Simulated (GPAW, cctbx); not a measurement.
# How the k-point mesh changes the density of ZnGeAs₂

ZnGeAs₂ in the tetragonal space group I4̄2d; a = 5.765 Å and c = 11.358 Å. Three structure factors of the conventional cell, by PBE in GPAW, with meshes from 2 × 2 × 2 to 4 × 4 × 4 at a cutoff of 450 eV. The cell and the atoms were relaxed with PBE first.

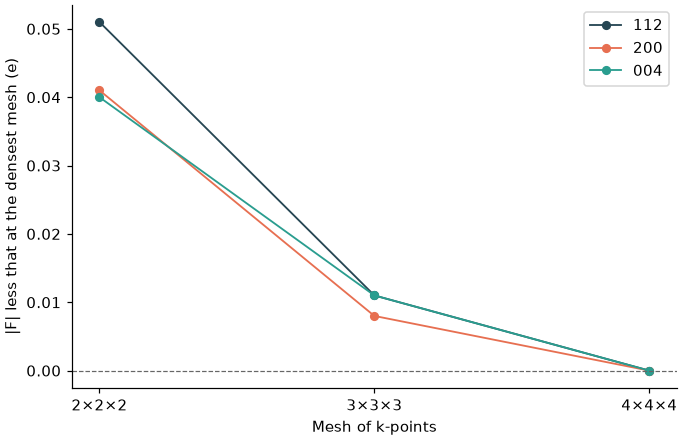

At 2 × 2 × 2 the worst of the three is off by 0.051 e from the last run. From 3 × 3 × 3 on, all three stay within 0.02 e of it. Bonding changes these structure factors by 0.93, 0.77 and 0.70 e, so even the coarsest run gives the change well.

Values given without a source come from calculations.

What the underlying runs cost (ZnGeAs2), on shared hosts:

| program | run | level | atoms | k-mesh | cutoff | hardware | runs | wall time |
| --- | --- | --- | --- | --- | --- | --- | --- | --- |
| GPAW | SCF and density | PBE | 8 | 4×4×4 | 450 eV | 4 MPI ranks of Arm Neoverse V1 | 1 | 23 s |
| cctbx | structure factors | – | – | – | – | 1 thread of Arm Neoverse V1 | 2 | 0.33 to 0.34 s each |
| GPAW | SCF and density | PBE | 8 | 2×2×2 | 450 eV | 4 MPI ranks of Arm Neoverse V1 | 1 | 13 s |
| GPAW | SCF and density | PBE | 8 | 3×3×3 | 450 eV | 4 MPI ranks of Arm Neoverse V1 | 1 | 14 s |

Each time is that of one step. Some steps read the files of earlier runs, which need not all be listed here.
